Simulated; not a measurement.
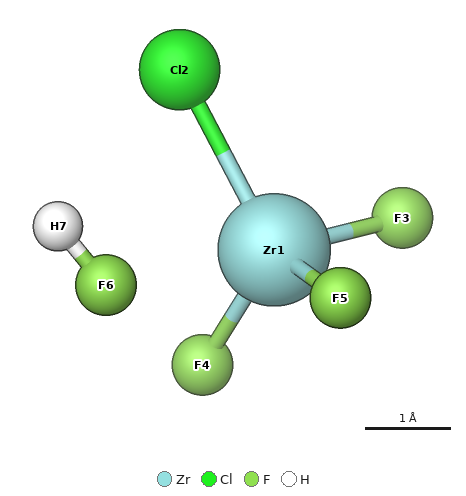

Figure 1. The structure as given in the input (ball-and-stick view, seen at a tilt; atoms are numbered from 1 in the order of the input). Sticks mark near contacts.

Run report: ZrHClF$_{4}$, nudged elastic band

ZrHClF$_{4}$, computed with RHF/def2-SVP.

It belongs to a series of runs on one base structure; here: band between the two ends. Figures and captions count atoms from 1; the log counts them from 0 in places.

Input:
```yaml
crystal:
  periodic: [false, false, false]
  atoms:
    - { symbol: Zr, position_ang: [0.022731, 0.0, 0.076707] }
    - { symbol: Cl, position_ang: [0.371132, 0.0, 2.466869] }
    - { symbol: F, position_ang: [1.796358, 0.0, -0.57904] }
    - { symbol: F, position_ang: [-0.671591, 1.603567, -0.665205] }
    - { symbol: F, position_ang: [-0.671591, -1.603567, -0.665205] }
    - { symbol: F, position_ang: [-2.249079, 0.0, 1.000529] }
    - { symbol: H, position_ang: [-2.339061, 0.0, 1.907846] }
basis:
  gaussian: { orbitals: def2-SVP }
hamiltonian:
  xc: hf
neb:
  order_check: false
  images: 5
  f_tol: 0.05
  max_iterations: 60
  final_atoms:
    - { symbol: Zr, position_ang: [-0.39656354, 0.0, -0.6298168] }
    - { symbol: Cl, position_ang: [-0.30970019, 0.0, 3.70700586] }
    - { symbol: F, position_ang: [1.37074258, 0.0, 0.0548973] }
    - { symbol: F, position_ang: [-0.65108691, 1.546569, -1.69829543] }
    - { symbol: F, position_ang: [-0.65108691, -1.546569, -1.69829543] }
    - { symbol: F, position_ang: [-1.70593123, 0.0, 0.76347824] }
    - { symbol: H, position_ang: [-1.3974748, 0.0, 3.04352727] }
  initial_path:
    images:
      - { positions_ang: [[0.022731, 0.0, 0.076707], [0.371132, 0.0, 2.466869], [1.796358, 0.0, -0.57904], [-0.671591, 1.603567, -0.665205], [-0.671591, -1.603567, -0.665205], [-2.249079, 0.0, 1.000529], [-2.339061, 0.0, 1.907846]] }
      - { positions_ang: [[0.01780145, 0.0, 0.05397866], [0.23492791, 0.0, 2.60396684], [1.82598635, 0.0, -0.59307514], [-0.75242943, 1.60761133, -0.66528847], [-0.75242943, -1.60761133, -0.66528847], [-2.22167415, 0.0, 0.89804858], [-2.0932837, 0.0, 1.91015899]] }
      - { positions_ang: [[0.0128719, 0.0, 0.03125033], [0.09872383, 0.0, 2.74106468], [1.85561469, 0.0, -0.60711027], [-0.83326786, 1.61165567, -0.66537194], [-0.83326786, -1.61165567, -0.66537194], [-2.1942693, 0.0, 0.79556815], [-1.8475064, 0.0, 1.91247198]] }
      - { positions_ang: [[0.00794236, 0.0, 0.00852199], [-0.03748026, 0.0, 2.87816252], [1.88524304, 0.0, -0.62114541], [-0.9141063, 1.6157, -0.66545541], [-0.9141063, -1.6157, -0.66545541], [-2.16686445, 0.0, 0.69308773], [-1.6017291, 0.0, 1.91478497]] }
      - { positions_ang: [[-0.12689294, 0.0, -0.20425761], [-0.12822024, 0.0, 3.15444363], [1.71374289, 0.0, -0.39579784], [-0.82643317, 1.59265633, -1.00973541], [-0.82643317, -1.59265633, -1.00973541], [-2.01322004, 0.0, 0.71655123], [-1.53364433, 0.0, 2.29103241]] }
      - { positions_ang: [[-0.26172824, 0.0, -0.4170372], [-0.21896021, 0.0, 3.43072475], [1.54224273, 0.0, -0.17045027], [-0.73876004, 1.56961267, -1.35401542], [-0.73876004, -1.56961267, -1.35401542], [-1.85957563, 0.0, 0.74001474], [-1.46555957, 0.0, 2.66727984]] }
      - { positions_ang: [[-0.39656354, 0.0, -0.6298168], [-0.30970019, 0.0, 3.70700586], [1.37074258, 0.0, 0.0548973], [-0.65108691, 1.546569, -1.69829543], [-0.65108691, -1.546569, -1.69829543], [-1.70593123, 0.0, 0.76347824], [-1.3974748, 0.0, 3.04352727]] }
```

Machine: 2 threads of Arm Neoverse N1, 24 GiB of memory available, shared host.

Launched with:
```bash
dft run input.yaml --threads 2 --pin off --max-ram 3072MiB --backend cpu --events-out ev --progress --plain --runs-dir out
```

Output:
```
Engine: dft, aarch64-unknown-linux-gnu
Functional definition: HF
  exchange = exact_x
  correlation = 0
1134 factors; integrals over basis functions are off by at most 2.7e-4 eV
mean field evaluation 1: about -24599.8772 eV, gradient 5.6e1 eV
mean field evaluation 2: about -24599.9850 eV, gradient 5.6e1 eV
mean field evaluation 4: about -24605.8158 eV, gradient 2.5e0 eV
mean field evaluation 8: about -24605.8644 eV, gradient 8.5e-2 eV
mean field -24605.86441767 eV, -904.2488388955 hartree, gradient 8.7e-5 eV, S^2 0.000000; 0 other end points of the search recorded, 0 dependent functions left out
the calculation of the forces begins
reference -24605.86441767 eV, -904.2488388955 hartree; 33, 33 occupied and 77, 77 virtual orbitals, 1134 factors
1138 factors; integrals over basis functions are off by at most 7.0e-4 eV
mean field evaluation 16: about -24602.0760 eV, gradient 4.9e1 eV
mean field -24605.66999118 eV, -904.2416938538 hartree, gradient 2.3e-5 eV, S^2 0.000000; 0 other end points of the search recorded, 0 dependent functions left out
[... from here on the field's lines of each further geometry are left out, up to the last ...]
NEB iter   1: max|band force component| = 5.280e0 eV/Å  barrier→ = 3.1717 eV  barrier← = 2.9773 eV  Δτ_max = 0.2000 Å  (283 SCF iters)
NEB iter   2: max|band force component| = 3.067e0 eV/Å  barrier→ = 1.7438 eV  barrier← = 1.5494 eV  Δτ_max = 0.2000 Å  (193 SCF iters)
NEB iter   3: max|band force component| = 2.146e0 eV/Å  barrier→ = 1.3906 eV  barrier← = 1.1962 eV  Δτ_max = 0.2000 Å  (190 SCF iters)
NEB iter   4: max|band force component| = 1.652e0 eV/Å  barrier→ = 0.9152 eV  barrier← = 0.7208 eV  Δτ_max = 0.1004 Å  (197 SCF iters)
NEB iter   5: max|band force component| = 5.535e-1 eV/Å  barrier→ = 0.7144 eV  barrier← = 0.5200 eV  Δτ_max = 0.0919 Å  (191 SCF iters)
NEB iter   6: max|band force component| = 5.892e-1 eV/Å  barrier→ = 0.6070 eV  barrier← = 0.4126 eV  Δτ_max = 0.0456 Å  (193 SCF iters)
NEB iter   7: max|band force component| = 5.528e-1 eV/Å  barrier→ = 0.5808 eV  barrier← = 0.3863 eV  CI = image 3  Δτ_max = 0.0927 Å  (195 SCF iters)
NEB iter   8: max|band force component| = 5.349e-1 eV/Å  barrier→ = 0.6894 eV  barrier← = 0.4949 eV  CI = image 3  Δτ_max = 0.1606 Å  (194 SCF iters)
NEB iter   9: max|band force component| = 7.715e-1 eV/Å  barrier→ = 0.8975 eV  barrier← = 0.7031 eV  CI = image 3  Δτ_max = 0.0794 Å  (194 SCF iters)
NEB iter  10: max|band force component| = 4.766e-1 eV/Å  barrier→ = 0.8676 eV  barrier← = 0.6732 eV  CI = image 3  Δτ_max = 0.0643 Å  (195 SCF iters)
NEB iter  11: max|band force component| = 1.439e-1 eV/Å  barrier→ = 0.8647 eV  barrier← = 0.6703 eV  CI = image 3  Δτ_max = 0.0155 Å  (200 SCF iters)
the calculation of the forces begins
reference -24605.64017640 eV, -904.2405981809 hartree; 33, 33 occupied and 77, 77 virtual orbitals, 1139 factors
1136 factors; integrals over basis functions are off by at most 9.5e-4 eV
mean field evaluation 768: about -24605.0018 eV, gradient 2.2e-5 eV
mean field -24605.00175388 eV, -904.2171365858 hartree, gradient 1.3e-5 eV, S^2 0.000000; 1 other end points of the search recorded, 0 dependent functions left out
the calculation of the forces begins
reference -24605.00175388 eV, -904.2171365858 hartree; 33, 33 occupied and 77, 77 virtual orbitals, 1136 factors
NEB iter  12: max|band force component| = 2.582e-2 eV/Å  barrier→ = 0.8627 eV  barrier← = 0.6682 eV  CI = image 3  Δτ_max = 0.0000 Å  (518 SCF iters)
```

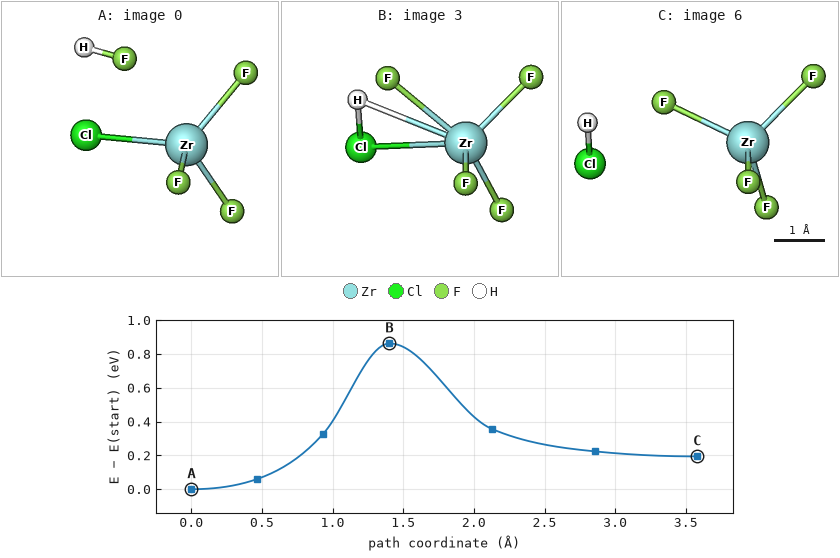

Figure 2. Images of the last band (counted from 0; ball-and-stick, seen at a tilt) above the energy along the path; the line is a cubic interpolation that uses the forces. The highest image is number 3, 0.863 eV above the start and 0.668 eV above the end (the climbing image); the end lies 0.194 eV above the start. The path is 3.58 Å long. The band converged in 12 iterations.

```
Total energy: -24605.00175388 eV, -904.2171365858 hartree
Atom 0 at    -0.320396     0.000000    -0.067503 Å, force    -0.007072     0.000000    -0.016497 eV/Å
Atom 1 at    -0.024940     0.000000     2.629997 Å, force    -0.017858    -0.000000     0.007144 eV/Å
Atom 2 at     1.575256    -0.000000    -0.126454 Å, force     0.014451     0.000000    -0.005536 eV/Å
Atom 3 at    -0.743602     1.555713    -1.047866 Å, force     0.001922     0.013790     0.001301 eV/Å
Atom 4 at    -0.743602    -1.555713    -1.047866 Å, force     0.001922    -0.013790     0.001301 eV/Å
Atom 5 at    -2.078965    -0.000000     1.085855 Å, force     0.006539     0.000000     0.032989 eV/Å
Atom 6 at    -1.404852     0.000000     2.116338 Å, force     0.000097     0.000000    -0.020703 eV/Å
Dipole moment:    -0.159949    -0.000000     0.327130 e Å
this run last wrote the band of iteration 12 to [file]
```

The last band as extended XYZ (Å, eV, eV/Å):
```
7
Properties=species:S:1:pos:R:3:forces:R:3 image=0 energy=-24605.86442
Zr    0.0227    0.0000    0.0767   -0.0045   0.0000   0.0021
Cl    0.3711    0.0000    2.4669   -0.0009   0.0000  -0.0023
F     1.7964    0.0000   -0.5790    0.0031   0.0000  -0.0035
F    -0.6716    1.6036   -0.6652    0.0017   0.0079   0.0021
F    -0.6716   -1.6036   -0.6652    0.0017  -0.0079   0.0021
F    -2.2491    0.0000    1.0005   -0.0001   0.0000  -0.0011
H    -2.3391    0.0000    1.9078   -0.0010   0.0000   0.0005
7
Properties=species:S:1:pos:R:3:forces:R:3 image=1 energy=-24605.80374
Zr   -0.0601    0.0000    0.0427    0.0759   0.0000   0.0230
Cl    0.2205    0.0000    2.4795    0.0778   0.0000  -0.0388
F     1.7748    0.0000   -0.3969    0.0544   0.0000  -0.1237
F    -0.7048    1.5637   -0.8138    0.0097   0.0167   0.0945
F    -0.7048   -1.5637   -0.8138    0.0097  -0.0167   0.0945
F    -2.2352    0.0000    1.0745   -0.0402   0.0000  -0.0408
H    -2.0315    0.0000    1.9703   -0.1874   0.0000  -0.0087
7
Properties=species:S:1:pos:R:3:forces:R:3 image=2 energy=-24605.53578
Zr   -0.1829    0.0000    0.0025    0.2822   0.0000   0.1376
Cl    0.1146    0.0000    2.5321    0.3319   0.0000  -0.2183
F     1.6831    0.0000   -0.2212    0.2173   0.0000  -0.2389
F    -0.7321    1.5372   -0.9592   -0.0044  -0.0332   0.1927
F    -0.7321   -1.5372   -0.9592   -0.0044   0.0332   0.1927
F    -2.1653    0.0000    1.1518   -0.1579   0.0000   0.1970
H    -1.7264    0.0000    1.9958   -0.6647   0.0000  -0.2629
7
Properties=species:S:1:pos:R:3:forces:R:3 image=3 energy=-24605.00175
Zr   -0.3204    0.0000   -0.0675   -0.0071   0.0000  -0.0165
Cl   -0.0249    0.0000    2.6300   -0.0179   0.0000   0.0071
F     1.5753    0.0000   -0.1265    0.0145   0.0000  -0.0055
F    -0.7436    1.5557   -1.0479    0.0019   0.0138   0.0013
F    -0.7436   -1.5557   -1.0479    0.0019  -0.0138   0.0013
F    -2.0790    0.0000    1.0859    0.0065   0.0000   0.0330
H    -1.4049    0.0000    2.1163    0.0001   0.0000  -0.0207
7
Properties=species:S:1:pos:R:3:forces:R:3 image=4 energy=-24605.50751
Zr   -0.4208    0.0000   -0.2286   -0.0453   0.0000  -0.0881
Cl   -0.0422    0.0000    2.7552    0.0013   0.0000   0.0573
F     1.4729    0.0000    0.0533   -0.0665   0.0000   0.0682
F    -0.6829    1.5733   -1.2472    0.0176   0.0111  -0.1058
F    -0.6829   -1.5733   -1.2472    0.0176  -0.0111  -0.1058
F    -2.0650    0.0000    0.8176    0.0145   0.0000  -0.1194
H    -1.3202    0.0000    2.6394    0.0608   0.0000   0.2936
7
Properties=species:S:1:pos:R:3:forces:R:3 image=5 energy=-24605.64018
Zr   -0.4349    0.0000   -0.4527   -0.0035   0.0000  -0.0304
Cl   -0.0963    0.0000    3.1357    0.0017   0.0000   0.0498
F     1.3614    0.0000    0.1687   -0.0159   0.0000   0.0092
F    -0.6338    1.5510   -1.5247    0.0012  -0.0030  -0.0368
F    -0.6338   -1.5510   -1.5247    0.0012   0.0030  -0.0368
F    -1.9395    0.0000    0.7358    0.0165   0.0000  -0.0056
H    -1.3642    0.0000    3.0044   -0.0011   0.0000   0.0505
7
Properties=species:S:1:pos:R:3:forces:R:3 image=6 energy=-24605.66999
Zr   -0.3966    0.0000   -0.6298   -0.0029   0.0000  -0.0009
Cl   -0.3097    0.0000    3.7070   -0.0160   0.0000  -0.0084
F     1.3707    0.0000    0.0549    0.0025   0.0000  -0.0015
F    -0.6511    1.5466   -1.6983    0.0010   0.0000   0.0003
F    -0.6511   -1.5466   -1.6983    0.0010   0.0000   0.0003
F    -1.7059    0.0000    0.7635   -0.0005   0.0000   0.0046
H    -1.3975    0.0000    3.0435    0.0150   0.0000   0.0056
```

Summary:

```json
{"quantity": "outcome", "value": "converged"}
{"quantity": "highest image above the start", "value": "0.863 eV"}
{"quantity": "highest image above the end", "value": "0.668 eV"}
{"quantity": "wall time", "value": "2.9 min (CPU time 5.5 min)"}
{"quantity": "peak memory", "value": "0.24 GiB"}
```

Notes:

Whether the highest image is a saddle point, and of what order, was not checked.
